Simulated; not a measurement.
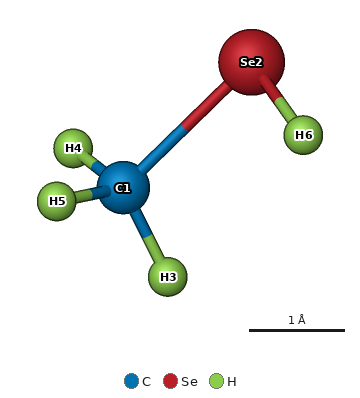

Fig. 1: The starting structure (ball-and-stick view, seen at a tilt; atoms are numbered from 1 in the order of the input).

# CH₄Se: geometry relaxation

The run: geometry relaxation of CH₄Se. Method and program: HF/STO-3G, RHF.

The geometry comes from this level: PBE0-D4/def2-TZVP. Figures and captions count atoms from 1; the log counts them from 0 in places.

## Output
```
The last accepted step is kept in runs//last_step.txt (removed where the run ends without a failure and the disk answers)
Functional definition: HF
  name "HF"
  exchange = exact_x
  correlation = 0
318 factors; integrals over basis functions are off by at most 7.4e-6 eV
mean field evaluation 1: about -65667.7182 eV, gradient 1.3e1 eV
mean field evaluation 2: about -65667.7595 eV, gradient 1.3e1 eV
mean field evaluation 4: about -65668.5973 eV, gradient 7.0e-1 eV
mean field evaluation 8: about -65668.5990 eV, gradient 2.5e-5 eV
mean field -65668.59898532 eV, -2413.2765009355 hartree, gradient 2.8e-5 eV, S^2 0.000000; 0 other end points of the search recorded, 0 dependent functions left out
the calculation of the forces begins
reference -65668.59898532 eV, -2413.2765009355 hartree; 22, 22 occupied and 5, 5 virtual orbitals, 318 factors
relax step   1: F+E_penalty+E_count = -65668.59898532 eV  Δ(F+E_penalty+E_count) = +0.000e0 eV  max|allowed force component| = 7.227e-1 eV/Å  Δτ_max = 0.0000 Å  (22 SCF iters, accepted)
these checks for a lower state are left out or cut short: starts, cluster_reference, orbital_swaps, neighbouring_geometries, increment
318 factors; integrals over basis functions are off by at most 7.8e-6 eV
mean field -65668.62285678 eV, -2413.2773781952 hartree, gradient 4.8e-5 eV, S^2 0.000000; 0 other end points of the search recorded, 0 dependent functions left out
the calculation of the forces begins
reference -65668.62285678 eV, -2413.2773781952 hartree; 22, 22 occupied and 5, 5 virtual orbitals, 318 factors
relax step   2: F+E_penalty+E_count = -65668.62285678 eV  Δ(F+E_penalty+E_count) = -2.387e-2 eV  max|allowed force component| = 1.597e-1 eV/Å  Δτ_max = 0.0279 Å  (18 SCF iters, accepted)
these checks for a lower state are left out or cut short: starts, cluster_reference, orbital_swaps, neighbouring_geometries, increment
318 factors; integrals over basis functions are off by at most 8.2e-6 eV
mean field evaluation 16: about -65668.5849 eV, gradient 2.6e-4 eV
mean field -65668.62405460 eV, -2413.2774222144 hartree, gradient 4.9e-5 eV, S^2 0.000000; 0 other end points of the search recorded, 0 dependent functions left out
the calculation of the forces begins
reference -65668.62405460 eV, -2413.2774222144 hartree; 22, 22 occupied and 5, 5 virtual orbitals, 318 factors
relax step   3: F+E_penalty+E_count = -65668.62405460 eV  Δ(F+E_penalty+E_count) = -1.198e-3 eV  max|allowed force component| = 8.545e-2 eV/Å  Δτ_max = 0.0151 Å  (19 SCF iters, accepted)
these checks for a lower state are left out or cut short: starts, cluster_reference, orbital_swaps, neighbouring_geometries, increment
318 factors; integrals over basis functions are off by at most 7.9e-6 eV
mean field -65668.62442803 eV, -2413.2774359379 hartree, gradient 4.9e-5 eV, S^2 0.000000; 0 other end points of the search recorded, 0 dependent functions left out
the calculation of the forces begins
reference -65668.62442803 eV, -2413.2774359379 hartree; 22, 22 occupied and 5, 5 virtual orbitals, 318 factors
relax step   4: F+E_penalty+E_count = -65668.62442803 eV  Δ(F+E_penalty+E_count) = -3.734e-4 eV  max|allowed force component| = 9.554e-3 eV/Å  Δτ_max = 0.0093 Å  (19 SCF iters, accepted)
318 factors; integrals over basis functions are off by at most 7.9e-6 eV
mean field evaluation 32: about -65668.5850 eV, gradient 3.7e0 eV
```

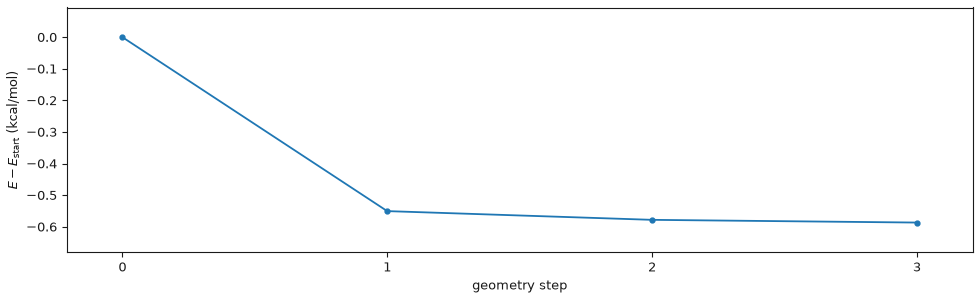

Fig. 2: Progress of the relaxation, step by step (the first geometry is step 0 here and step 1 in the log).

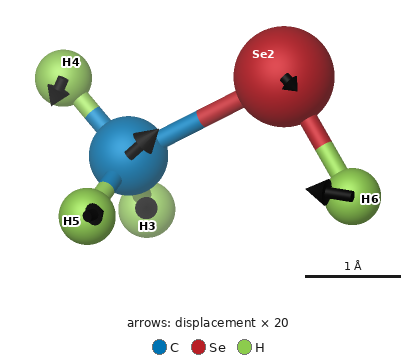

Fig. 3: The starting structure with the displacements as black arrows, magnified 20 times (ball-and-stick view, seen at a tilt). The two geometries are laid on each other by the best rigid fit. After 3 geometry steps the energy has fallen by 0.59 kcal/mol. Largest force component: 0.72 eV/Å at the start, 0.0096 eV/Å at the end. The largest move after the best rigid fit is that of H6, 0.027 Å. Largest moves by element: H 0.027 Å, C 0.023 Å, Se 0.011 Å. Among the contacts that change: Se2–H6 1.468 → 1.441 Å, C1–Se2 1.949 → 1.930 Å, C1–H4 1.089 → 1.084 Å. Among the angles that change: Se2–C1–H4 106.0° → 108.4°, H3–C1–H5 110.9° → 108.8°. (Atoms are counted from 1 in the order of the input.)

```
mean field -65668.62442803 eV, -2413.2774359379 hartree, gradient 4.9e-5 eV, S^2 0.000000; 1 other end points of the search recorded, 0 dependent functions left out
the calculation of the forces begins
reference -65668.62442803 eV, -2413.2774359379 hartree; 22, 22 occupied and 5, 5 virtual orbitals, 318 factors
Total energy: -65668.62442803 eV, -2413.2774359379 hartree
Atom 0 at    -0.120538    -0.351327    -0.376118 Å, force     0.003764    -0.003274     0.002086 eV/Å
Atom 1 at     0.850832     0.266550     1.173322 Å, force     0.003032     0.004917     0.007000 eV/Å
Atom 2 at    -1.186219    -0.406480    -0.178772 Å, force     0.001511     0.000019    -0.006256 eV/Å
Atom 3 at     0.232052    -1.345028    -0.627832 Å, force    -0.004388     0.009554     0.001208 eV/Å
Atom 4 at     0.044527     0.296706    -1.230797 Å, force    -0.005253    -0.003783    -0.000484 eV/Å
Atom 5 at     0.179346     1.539679     1.240197 Å, force     0.001334    -0.007433    -0.003554 eV/Å
Dipole moment:    -0.227462     0.093868    -0.203152 e Å
```

## Trajectory as extended XYZ (Å, eV, eV/Å), 4 frames, from step=1 to step=4
```
6
Properties=species:S:1:pos:R:3:forces:R:3 step=1 energy=-65668.59899
C    -0.1344   -0.3535   -0.3938    0.5444  -0.0362   0.6082
Se    0.8543    0.2568    1.1707   -0.5683   0.6573  -0.2243
H    -1.1979   -0.4132   -0.1748    0.0944   0.0283  -0.2048
H     0.2439   -1.3500   -0.6172   -0.2404   0.2052  -0.1438
H     0.0513    0.3004   -1.2427   -0.1840  -0.1319   0.0351
H     0.1828    1.5596    1.2578    0.3538  -0.7227  -0.0703
6
Properties=species:S:1:pos:R:3:forces:R:3 step=2 energy=-65668.62286
C    -0.1173   -0.3535   -0.3738   -0.0290  -0.0013  -0.0350
Se    0.8518    0.2724    1.1783    0.0215  -0.1597  -0.0814
H    -1.1831   -0.4066   -0.1785   -0.0205   0.0100   0.0267
H     0.2254   -1.3488   -0.6381    0.0587   0.0624   0.1104
H     0.0449    0.2949   -1.2282    0.0159   0.0309  -0.0045
H     0.1782    1.5417    1.2403   -0.0467   0.0577  -0.0162
6
Properties=species:S:1:pos:R:3:forces:R:3 step=3 energy=-65668.62405
C    -0.1202   -0.3492   -0.3743    0.0208  -0.0855  -0.0328
Se    0.8528    0.2644    1.1742   -0.0178   0.0259  -0.0033
H    -1.1860   -0.4046   -0.1776    0.0037   0.0034   0.0048
H     0.2325   -1.3431   -0.6260   -0.0227   0.0184  -0.0144
H     0.0445    0.2984   -1.2294    0.0021   0.0026   0.0061
H     0.1765    1.5342    1.2332    0.0138   0.0352   0.0396
6
Properties=species:S:1:pos:R:3:forces:R:3 step=4 energy=-65668.62443
C    -0.1205   -0.3513   -0.3761    0.0038  -0.0033   0.0021
Se    0.8508    0.2666    1.1733    0.0030   0.0049   0.0070
H    -1.1862   -0.4065   -0.1788    0.0015   0.0000  -0.0063
H     0.2321   -1.3450   -0.6278   -0.0044   0.0096   0.0012
H     0.0445    0.2967   -1.2308   -0.0053  -0.0038  -0.0005
H     0.1793    1.5397    1.2402    0.0013  -0.0074  -0.0036
```

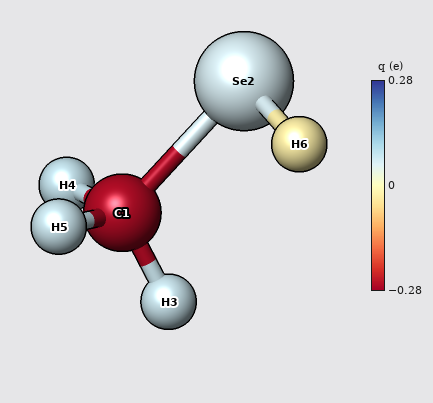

Fig. 4: Mulliken charges, as the colour of each atom (ball-and-stick view, seen at a tilt; atoms are numbered from 1 in the order of the input). By element: C −0.26, Se +0.06 and H −0.02 to +0.08 e.

This output came from the following input.

## Input
```yaml
basis:
  gaussian:
    orbitals: STO-3G
crystal:
  periodic: [false, false, false]
  atoms:
    - {symbol: C, position_ang: [-0.134400, -0.353500, -0.393800]}
    - {symbol: Se, position_ang: [0.854300, 0.256800, 1.170700]}
    - {symbol: H, position_ang: [-1.197900, -0.413200, -0.174800]}
    - {symbol: H, position_ang: [0.243900, -1.350000, -0.617200]}
    - {symbol: H, position_ang: [0.051300, 0.300400, -1.242700]}
    - {symbol: H, position_ang: [0.182800, 1.559600, 1.257800]}
hamiltonian:
  xc: hf
relax: {}
```

Command:
```bash
dft run molecule.yaml --threads 1 --pin off --max-ram 2610MiB --events-out events.jsonl --progress --plain --runs-dir runs
```

## Key numbers

- outcome: converged
- total energy: −2413.277436 hartree
- basis functions: 27
- largest force: 0.011 eV/Å
- SCF solution under orbital rotations: stable
- dipole moment: 1.53 D
- hardware: 1 thread of Arm Neoverse V1, 24 GiB of memory available, shared host
- wall time: 1.5 s
- peak memory: 0.086 GiB
